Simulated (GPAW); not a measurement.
# Eigenchannels: one Zr atom in a B chain

The transmission of one Zr atom in a B chain is taken apart here into eigenchannels, independent ways through the junction (RPBE in GPAW, DZP basis). They are numbered by size at each energy, so that one number can stand for different waves at different energies. The atoms stand where they were built, without relaxation. Both spins are treated alike.

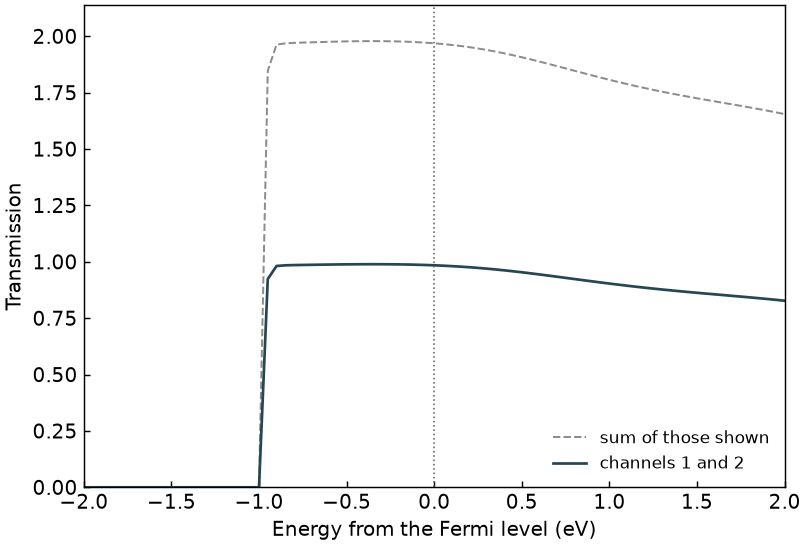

At the Fermi level channel 1, channel 2 and channel 3 pass 0.98, 0.98 and 0.00 of an electron wave for each spin. In this window channel 2 passes more than a tenth only from −0.95 eV on. The leads are straight, evenly spaced chains, which a free chain of such atoms needn't be.

Unless a measurement is named, the values are calculated.

The run (GPAW, transmission, RPBE, LCAO, ZrB12, 13 atoms, k-mesh 1×1×4, basis dzp, transverse mesh 1×1) took 35 s on 1 thread of AMD EPYC 9R45 (Zen 5), shared host.
